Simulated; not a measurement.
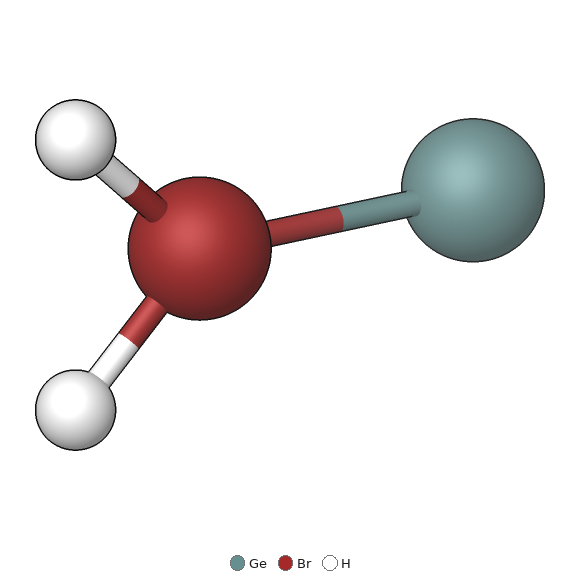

Charge +1, singlet. Computed geometry: PBE0-D4/def2-TZVP optimisation. No frequency run is at hand to confirm it as a minimum. Properties computed with RKS PBE0-D4/def2-TZVPP.

### Give the HOMO–LUMO gap at this level.

2.21 eV.

### Give the HOMO energy (Kohn–Sham orbital) at this level.

−10.59 eV.

Cost: the PBE0-D4/def2-TZVPP run behind this (4 atoms in its input) needed 1.4 s of wall time on 2 threads of Intel Xeon 6975P-C. The host was shared, and the program was a development build.
